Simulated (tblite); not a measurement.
**Geometry relaxation of C₅H₁₅GeNSi**

System: C₅H₁₅GeNSi.
Method: GFN2-xTB geometry optimisation, gas phase (tblite 0.8.0).

It belongs to a series of runs on one base structure; here: H on C replaced by CH=NMe.

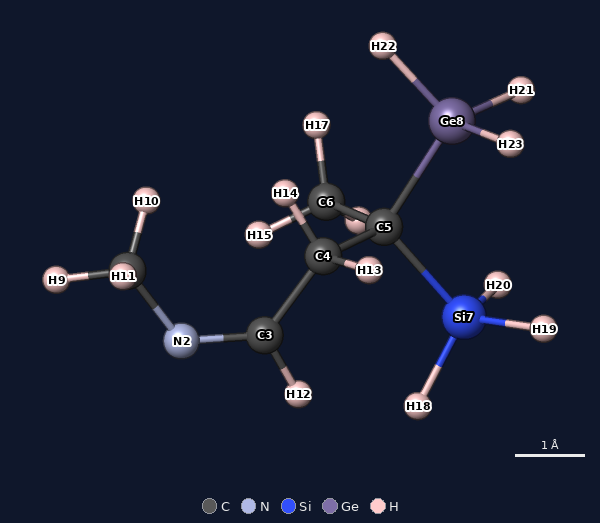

Fig. 1: The input geometry (ball-and-stick view, seen at a tilt; atoms are numbered from 1 in the order of the input). Sticks mark near contacts. Bond lengths as drawn: C–C 1.48 to 1.52 Å, C–Ge 1.94 Å, C–H 1.10 to 1.13 Å, C–N 1.25 to 1.43 Å, C–Si 1.86 Å, Ge–H 1.53 to 1.58 Å and H–Si 1.46 to 1.49 Å.

**Input**
```
{"job": {"kind": "relax", "xc": "GFN2-xTB", "basis": "xTB"}, "charge": 0, "multiplicity": 1}
C      3.220800    -0.375600     0.509300
N      2.368400    -1.329800    -0.134900
C      1.233400    -1.080300    -0.583700
C      0.569900     0.243400    -0.555900
C     -0.864200     0.182000    -0.061900
C     -0.894500    -0.387800     1.328400
Si    -1.961600    -0.883900    -1.113800
Ge    -1.532300     2.004300    -0.044100
H      3.859700    -0.963200     1.226600
H      2.675700     0.338900     1.171400
H      3.904800     0.144000    -0.174700
H      0.670300    -1.910500    -1.054000
H      0.533600     0.719000    -1.554400
H      1.058900     0.988600     0.111600
H      0.033900    -0.965400     1.496100
H     -1.788600    -1.013400     1.508700
H     -0.944600     0.453600     2.084000
H     -1.360500    -2.215300    -1.389100
H     -2.401300    -0.254600    -2.352800
H     -3.174000    -1.103300    -0.278600
H     -3.050700     2.009600     0.379100
H     -0.676600     2.795900     0.945800
H     -1.485200     2.630700    -1.452800
```

The first line tells a small driver script what to run in tblite; the rest is the geometry in Å.

Command:
```bash
OMP_NUM_THREADS=1 python <driver script> task.json out
```

**Output**
```
step      E/eV     max force
  0    -676.61997    1.626
  1    -676.81140    1.160
  2    -676.90405    1.088
  3    -676.95172    0.519
  4    -676.98688    0.396
  5    -677.01026    0.310
  6    -677.02372    0.300
  7    -677.03837    0.280
  8    -677.05074    0.289
  9    -677.06242    0.248
 10    -677.07177    0.223
 11    -677.07876    0.201
 12    -677.08383    0.156
 13    -677.08818    0.128
 14    -677.09225    0.145
 15    -677.09647    0.154
 16    -677.10101    0.157
 17    -677.10556    0.166
 18    -677.10955    0.138
 19    -677.11297    0.134
 20    -677.11639    0.137
 21    -677.12036    0.147
 22    -677.12510    0.190
 23    -677.13062    0.187
 24    -677.13685    0.187
 25    -677.14374    0.182
 26    -677.15083    0.211
 27    -677.15706    0.176
 28    -677.16199    0.158
 29    -677.16639    0.185
 30    -677.17060    0.171
 31    -677.17314    0.267
 32    -677.17919    0.194
 33    -677.18445    0.172
 34    -677.18886    0.146
 35    -677.19264    0.126
 36    -677.19725    0.138
 37    -677.20173    0.135
 38    -677.20512    0.123
 39    -677.20630    0.161
 40    -677.20875    0.116
 41    -677.20998    0.087
 42    -677.21237    0.087
 43    -677.21399    0.077
 44    -677.21608    0.104
 45    -677.21719    0.088
 46    -677.21798    0.053
 47    -677.21854    0.058
 48    -677.21926    0.070
 49    -677.21980    0.054
 50    -677.22015    0.037
 51    -677.22039    0.032
 52    -677.22067    0.040
 53    -677.22104    0.055
 54    -677.22148    0.054
 55    -677.22188    0.037
 56    -677.22218    0.046
 57    -677.22245    0.042
 58    -677.22274    0.045
 59    -677.22306    0.045
 60    -677.22336    0.031
 61    -677.22360    0.035
 62    -677.22380    0.033
 63    -677.22403    0.040
 64    -677.22434    0.050
 65    -677.22469    0.045
 66    -677.22500    0.034
 67    -677.22523    0.037
 68    -677.22546    0.036
 69    -677.22571    0.033
 70    -677.22596    0.029
 71    -677.22615    0.027
 72    -677.22631    0.027
 73    -677.22650    0.029
 74    -677.22672    0.031
 75    -677.22698    0.031
 76    -677.22721    0.028
 77    -677.22740    0.025
 78    -677.22758    0.030
 79    -677.22777    0.028
 80    -677.22800    0.036
 81    -677.22832    0.042
 82    -677.22873    0.045
 83    -677.22918    0.053
 84    -677.22952    0.050
 85    -677.22971    0.031
 86    -677.22986    0.026
 87    -677.22999    0.028
 88    -677.23018    0.024
 89    -677.23028    0.023
 90    -677.23038    0.019
 91    -677.23044    0.019
 92    -677.23051    0.025
 93    -677.23059    0.023
 94    -677.23066    0.018
 95    -677.23071    0.015
 96    -677.23077    0.020
 97    -677.23083    0.025
 98    -677.23091    0.027
 99    -677.23100    0.022
100    -677.23108    0.022
101    -677.23115    0.019
102    -677.23122    0.018
103    -677.23130    0.024
104    -677.23140    0.026
105    -677.23150    0.026
106    -677.23160    0.021
107    -677.23169    0.025
108    -677.23179    0.023
109    -677.23191    0.030
110    -677.23207    0.034
111    -677.23225    0.037
112    -677.23243    0.031
113    -677.23259    0.028
114    -677.23269    0.026
115    -677.23276    0.017
116    -677.23282    0.016
117    -677.23287    0.018
118    -677.23292    0.016
119    -677.23299    0.016
120    -677.23305    0.017
121    -677.23312    0.019
122    -677.23323    0.025
123    -677.23337    0.028
124    -677.23352    0.028
125    -677.23366    0.030
126    -677.23379    0.030
127    -677.23391    0.028
128    -677.23403    0.025
129    -677.23414    0.024
130    -677.23426    0.025
131    -677.23439    0.027
132    -677.23452    0.026
133    -677.23463    0.020
134    -677.23472    0.028
135    -677.23476    0.026
136    -677.23485    0.025
137    -677.23494    0.019
138    -677.23503    0.016
139    -677.23509    0.018
140    -677.23515    0.018
141    -677.23519    0.016
142    -677.23525    0.016
143    -677.23531    0.021
144    -677.23538    0.023
145    -677.23548    0.029
146    -677.23559    0.029
147    -677.23568    0.020
148    -677.23575    0.018
149    -677.23580    0.018
150    -677.23585    0.017
151    -677.23590    0.020
152    -677.23595    0.020
153    -677.23600    0.022
154    -677.23605    0.022
155    -677.23610    0.016
156    -677.23616    0.016
157    -677.23622    0.016
158    -677.23627    0.016
159    -677.23632    0.020
160    -677.23639    0.026
161    -677.23646    0.024
162    -677.23654    0.022
163    -677.23662    0.024
164    -677.23670    0.024
165    -677.23679    0.024
166    -677.23688    0.029
167    -677.23695    0.028
168    -677.23701    0.022
169    -677.23708    0.019
170    -677.23717    0.019
171    -677.23727    0.033
172    -677.23742    0.041
173    -677.23758    0.032
174    -677.23774    0.028
175    -677.23795    0.032
176    -677.23820    0.044
177    -677.23843    0.040
178    -677.23851    0.072
179    -677.23874    0.024
180    -677.23886    0.030
181    -677.23905    0.030
182    -677.23924    0.031
183    -677.23946    0.032
184    -677.23962    0.024
185    -677.23976    0.035
186    -677.23990    0.037
187    -677.24004    0.030
188    -677.24018    0.025
189    -677.24032    0.024
190    -677.24044    0.031
191    -677.24064    0.047
192    -677.24085    0.051
193    -677.24104    0.044
194    -677.24119    0.026
195    -677.24133    0.022
196    -677.24144    0.018
197    -677.24151    0.022
198    -677.24161    0.026
199    -677.24178    0.031
200    -677.24195    0.029
201    -677.24207    0.023
202    -677.24214    0.016
203    -677.24219    0.015
204    -677.24224    0.014
205    -677.24228    0.012
206    -677.24231    0.012
207    -677.24235    0.011
208    -677.24239    0.017
209    -677.24244    0.014
210    -677.24248    0.011
211    -677.24251    0.011
212    -677.24254    0.013
213    -677.24257    0.012
214    -677.24260    0.012
215    -677.24262    0.008
```

**Trajectory as extended XYZ (Å, eV, eV/Å), 5 of the 216 frames kept, from step=0 to step=215**
```
23
Properties=species:S:1:pos:R:3:forces:R:3 step=0 energy=-676.61997
C     3.2208   -0.3756    0.5093    0.3390  -0.3720   1.4620
N     2.3684   -1.3298   -0.1349    1.0110  -0.5820   0.0490
C     1.2334   -1.0803   -0.5837   -0.2510   0.2430  -0.3950
C     0.5699    0.2434   -0.5559   -0.5590   1.2820  -0.1250
C    -0.8642    0.1820   -0.0619    0.0800  -0.2560  -0.2980
C    -0.8945   -0.3878    1.3284    0.0490   0.2790   1.5940
Si   -1.9616   -0.8839   -1.1138   -1.1080  -1.0780  -0.5030
Ge   -1.5323    2.0043   -0.0441   -1.1400   0.7400  -0.1790
H     3.8597   -0.9632    1.2266   -0.3310   0.3240  -0.7100
H     2.6757    0.3389    1.1714    0.2830  -0.0730  -0.6490
H     3.9048    0.1440   -0.1747   -0.4800  -0.1280   0.0670
H     0.6703   -1.9105   -1.0540    0.5270   0.5320   0.3640
H     0.5336    0.7190   -1.5544    0.3230  -0.3440   0.0630
H     1.0589    0.9886    0.1116    0.3190  -0.5650  -0.3770
H     0.0339   -0.9654    1.4961   -0.6700   0.0930   0.2330
H    -1.7886   -1.0134    1.5087    0.6290   0.2010   0.0590
H    -0.9446    0.4536    2.0840    0.2570  -0.8670  -0.4050
H    -1.3605   -2.2153   -1.3891   -0.2570   0.3490   0.0230
H    -2.4013   -0.2546   -2.3528    0.1300   0.0720  -0.1500
H    -3.1740   -1.1033   -0.2786    0.1960   0.0200  -0.2900
H    -3.0507    2.0096    0.3791    0.8710   0.1780  -0.1090
H    -0.6766    2.7959    0.9458   -0.2670   0.0050  -0.2120
H    -1.4852    2.6307   -1.4528    0.0480  -0.0530   0.4870
23
Properties=species:S:1:pos:R:3:forces:R:3 step=54 energy=-677.22148
C     3.2628   -0.3703    0.5796   -0.0030  -0.0060   0.0140
N     2.4238   -1.3020   -0.1153    0.0260  -0.0280  -0.0270
C     1.2992   -1.0128   -0.5915    0.0090   0.0070   0.0020
C     0.5447    0.2826   -0.5800   -0.0160   0.0290  -0.0190
C    -0.8826    0.1367   -0.0437   -0.0110   0.0120   0.0370
C    -0.8349   -0.4174    1.3766   -0.0110  -0.0140   0.0440
Si   -2.0065   -0.9328   -1.1584    0.0130   0.0000  -0.0070
Ge   -1.6838    1.9696    0.0029    0.0300   0.0010   0.0150
H     3.8873   -0.9439    1.2646    0.0050  -0.0070  -0.0030
H     2.7247    0.3979    1.1436   -0.0050   0.0190   0.0080
H     3.9167    0.1252   -0.1413    0.0020  -0.0100   0.0040
H     0.7913   -1.8267   -1.1033    0.0130   0.0030   0.0100
H     0.5069    0.6498   -1.6110    0.0130   0.0150  -0.0500
H     1.0855    1.0276    0.0140   -0.0080   0.0080  -0.0010
H    -0.4188   -1.4251    1.3928    0.0050   0.0010  -0.0080
H    -1.8329   -0.4539    1.8129   -0.0160  -0.0090   0.0000
H    -0.2117    0.2105    2.0184   -0.0110   0.0060  -0.0090
H    -1.5566   -2.3242   -1.2065   -0.0060  -0.0150   0.0220
H    -1.9846   -0.3534   -2.5042   -0.0090  -0.0120  -0.0120
H    -3.3597   -0.8947   -0.5991   -0.0070   0.0080  -0.0120
H    -3.0939    1.9845    0.5054   -0.0170   0.0010   0.0090
H    -0.8963    2.8851    0.9030    0.0110  -0.0210   0.0010
H    -1.6853    2.6147   -1.3496   -0.0070   0.0130  -0.0170
23
Properties=species:S:1:pos:R:3:forces:R:3 step=108 energy=-677.23179
C     3.2431   -0.3893    0.5836    0.0000  -0.0030  -0.0040
N     2.4130   -1.2794   -0.1728   -0.0050   0.0100  -0.0050
C     1.2963   -0.9669   -0.6531    0.0100   0.0040  -0.0090
C     0.5313    0.3223   -0.6003    0.0120   0.0040   0.0000
C    -0.8867    0.1463   -0.0437    0.0090  -0.0030   0.0030
C    -0.8111   -0.4179    1.3729    0.0030  -0.0040   0.0000
Si   -1.9879   -0.9575   -1.1493   -0.0200   0.0000   0.0020
Ge   -1.6997    1.9687    0.0358    0.0020   0.0060   0.0030
H     3.7709   -0.9887    1.3262   -0.0170  -0.0030  -0.0010
H     2.7139    0.4268    1.0874    0.0120  -0.0080  -0.0040
H     3.9895    0.0413   -0.0875   -0.0100  -0.0040   0.0040
H     0.7962   -1.7567   -1.2104    0.0080  -0.0050   0.0040
H     0.4754    0.7109   -1.6239   -0.0030   0.0010   0.0010
H     1.0706    1.0608    0.0021    0.0070   0.0110   0.0040
H    -0.3343   -1.3981    1.3769    0.0000  -0.0120   0.0010
H    -1.8063   -0.5212    1.8053   -0.0070   0.0090  -0.0090
H    -0.2279    0.2390    2.0225   -0.0050   0.0100   0.0030
H    -1.6516   -2.3679   -0.9486    0.0010  -0.0060  -0.0140
H    -1.7933   -0.5632   -2.5479    0.0080  -0.0110   0.0190
H    -3.3889   -0.7524   -0.7682    0.0120  -0.0010   0.0070
H    -3.0862    1.9752    0.6027   -0.0100   0.0010  -0.0030
H    -0.8718    2.8709    0.9120    0.0010   0.0000  -0.0030
H    -1.7594    2.6240   -1.3116   -0.0100   0.0060   0.0010
23
Properties=species:S:1:pos:R:3:forces:R:3 step=161 energy=-677.23646
C     3.2131   -0.4877    0.6028    0.0020   0.0070   0.0020
N     2.3907   -1.2655   -0.2711   -0.0080   0.0120   0.0040
C     1.2995   -0.8843   -0.7588   -0.0090  -0.0020   0.0000
C     0.5340    0.3977   -0.6081    0.0100  -0.0070  -0.0060
C    -0.8725    0.1748   -0.0359    0.0230  -0.0050   0.0010
C    -0.7670   -0.3676    1.3872    0.0040  -0.0040  -0.0010
Si   -1.9380   -0.9933   -1.1114   -0.0090   0.0040   0.0110
Ge   -1.7585    1.9642    0.0260    0.0120  -0.0010  -0.0010
H     3.5165   -1.1358    1.4264   -0.0040   0.0040  -0.0080
H     2.7545    0.4205    1.0088   -0.0020  -0.0030  -0.0030
H     4.1133   -0.2122    0.0499    0.0020   0.0000   0.0170
H     0.8140   -1.6092   -1.4103    0.0010   0.0010  -0.0030
H     0.4520    0.8455   -1.6058   -0.0050  -0.0050   0.0090
H     1.0761    1.1049    0.0288    0.0010  -0.0070  -0.0130
H    -0.2478   -1.3264    1.4014   -0.0020   0.0000   0.0010
H    -1.7574   -0.5091    1.8204    0.0070   0.0000   0.0000
H    -0.2140    0.3230    2.0291   -0.0080  -0.0030  -0.0100
H    -1.5517   -2.3864   -0.8831   -0.0010  -0.0060  -0.0010
H    -1.7611   -0.6295   -2.5196   -0.0070   0.0050   0.0040
H    -3.3409   -0.8278   -0.7182    0.0050   0.0030  -0.0060
H    -3.1251    1.9300    0.6390   -0.0030  -0.0040   0.0090
H    -0.9371    2.9225    0.8471   -0.0100   0.0040  -0.0010
H    -1.8974    2.5785   -1.3345    0.0020   0.0080  -0.0060
23
Properties=species:S:1:pos:R:3:forces:R:3 step=215 energy=-677.24262
C     3.0547   -0.5295    0.7169    0.0000   0.0000   0.0020
N     2.3513   -1.2435   -0.3026   -0.0010   0.0020  -0.0020
C     1.3232   -0.8293   -0.8911    0.0000  -0.0030   0.0030
C     0.5345    0.4375   -0.7344   -0.0030   0.0020   0.0000
C    -0.8256    0.1863   -0.0655   -0.0010  -0.0060   0.0040
C    -0.6208   -0.3434    1.3512    0.0010  -0.0010   0.0040
Si   -1.9258   -1.0164   -1.0643    0.0050   0.0010   0.0030
Ge   -1.7523    1.9528    0.0495    0.0070  -0.0030  -0.0020
H     3.0247   -1.1369    1.6231   -0.0030  -0.0010  -0.0040
H     2.6779    0.4726    0.9478    0.0020  -0.0010   0.0040
H     4.0980   -0.4583    0.4053   -0.0030   0.0030  -0.0010
H     0.9174   -1.5126   -1.6348   -0.0010  -0.0020  -0.0030
H     0.3714    0.8562   -1.7332   -0.0030   0.0000  -0.0050
H     1.0940    1.1756   -0.1504    0.0010   0.0010   0.0050
H    -0.0894   -1.2951    1.3407   -0.0030  -0.0030   0.0010
H    -1.5801   -0.4946    1.8467    0.0010  -0.0040  -0.0010
H    -0.0402    0.3604    1.9523    0.0020   0.0050  -0.0040
H    -1.4426   -2.3897   -0.9136    0.0010   0.0050   0.0030
H    -1.9045   -0.6102   -2.4716    0.0000   0.0010  -0.0060
H    -3.2921   -0.9333   -0.5393    0.0030   0.0010   0.0010
H    -3.0877    1.8725    0.7240   -0.0050  -0.0010   0.0010
H    -0.9254    2.9248    0.8483    0.0030   0.0030   0.0000
H    -1.9654    2.5813   -1.2950   -0.0030   0.0000  -0.0030
```

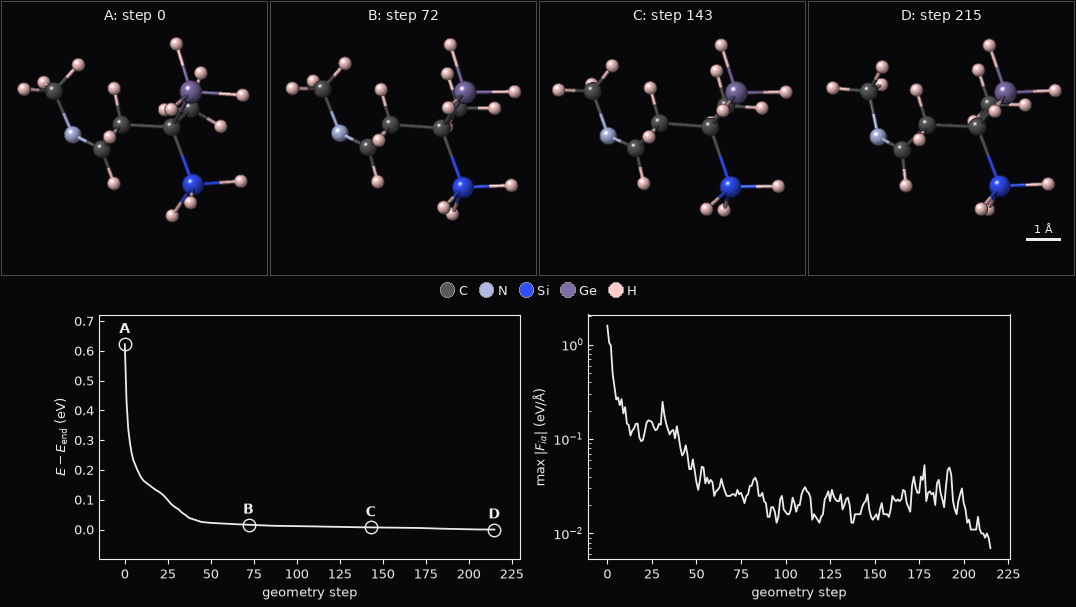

Fig. 2: Frames of the relaxation (ball-and-stick view, seen at a tilt) above the curves, on which the letters mark them (steps are counted from 0).

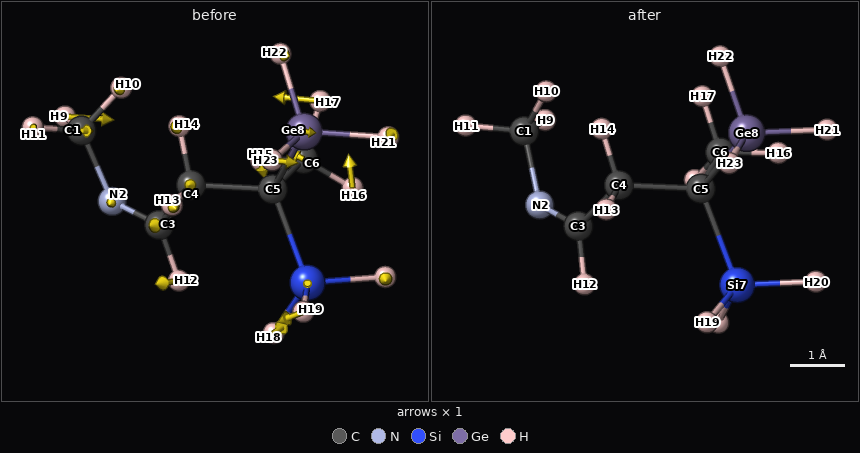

Fig. 3: Before (left) and after (right) the relaxation, at one scale (ball-and-stick view, seen at a tilt). The yellow arrows give the displacements, at true length. H9 moves most after the best rigid fit: 0.94 Å. By element the largest moves are H 0.94 Å, C 0.40 Å, Ge 0.24 Å, N 0.19 Å, Si 0.15 Å. Among the contacts that change: Ge8–H21 1.576 → 1.498 Å, C5–Ge8 1.941 → 1.998 Å, C5–Si7 1.857 → 1.912 Å, Ge8–H23 1.542 → 1.499 Å. Among the angles that change: N2–C1–H11 113.9° → 107.4°, N2–C3–C4 125.5° → 131.3°, C5–Si7–H19 114.3° → 108.6°. After 215 geometry steps the energy has fallen by 0.623 eV. The largest force component goes from 1.6 to 0.007 eV/Å. (Atoms are counted from 1 in the order of the input.)

**Results in brief**

| quantity | value |
| --- | --- |
| outcome | converged |
| total energy | −677.2426 eV |
| hardware | 1 CPU thread, shared host |
| wall time | 3.6 s |
| peak memory | 0.18 GiB |

Hardware: one thread of Arm Neoverse N1. The machine was shared with other jobs.
